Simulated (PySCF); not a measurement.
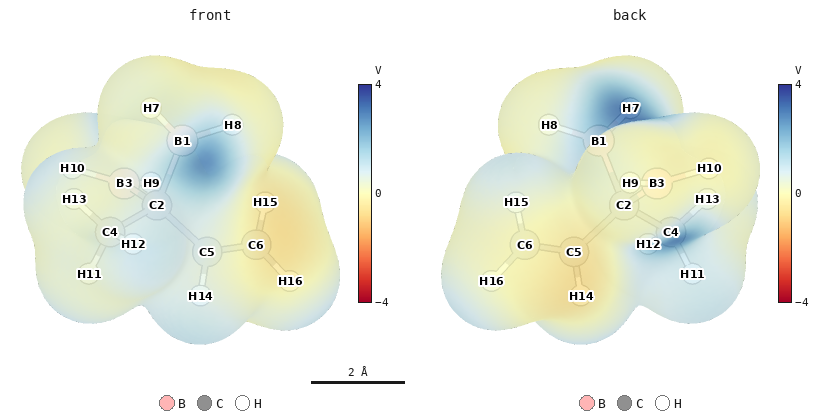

C4H10B2 (SMILES BC(B)(C)C=C). The electrostatic potential painted on the density surface at 0.004 e/bohr³, seen from the front and from behind; red is negative and blue positive.

Geometry: GFN2-xTB.

Level of theory: B3LYP/def2-SVPD, SCF density, gas phase (PySCF).

| atom | x (Å) | y (Å) | z (Å) |
| --- | --- | --- | --- |
| B | -0.7597 | 0.3071 | 1.4031 |
| C | -0.2813 | -0.0471 | -0.0615 |
| B | -0.4836 | 1.3760 | -0.7220 |
| C | -1.1970 | -1.1078 | -0.7108 |
| C | 1.1547 | -0.5033 | -0.1262 |
| C | 2.2116 | 0.1162 | 0.3663 |
| H | -1.8961 | 0.2440 | 1.6701 |
| H | 0.0073 | 0.6241 | 2.2237 |
| H | 0.3825 | 2.1589 | -0.7232 |
| H | -1.5061 | 1.6427 | -1.2219 |
| H | -0.9343 | -1.2529 | -1.7578 |
| H | -1.0940 | -2.0635 | -0.1982 |
| H | -2.2389 | -0.8051 | -0.6604 |
| H | 1.2915 | -1.4429 | -0.6484 |
| H | 2.1325 | 1.0539 | 0.8896 |
| H | 3.2033 | -0.2912 | 0.2662 |

Where is the surface potential most negative and most positive?

Answer. The most negative region (about −0.7 V) lies over the π face of C5 and C6, the most positive (about +3.0 V) over B1 and B3.

Run time: the TDDFT B3LYP/def2-SVPD run behind this (16 atoms in its input) took 38 s on one thread of Arm Neoverse V1, with a peak memory of 0.79 GiB. The host was shared with other jobs, which can slow a run.
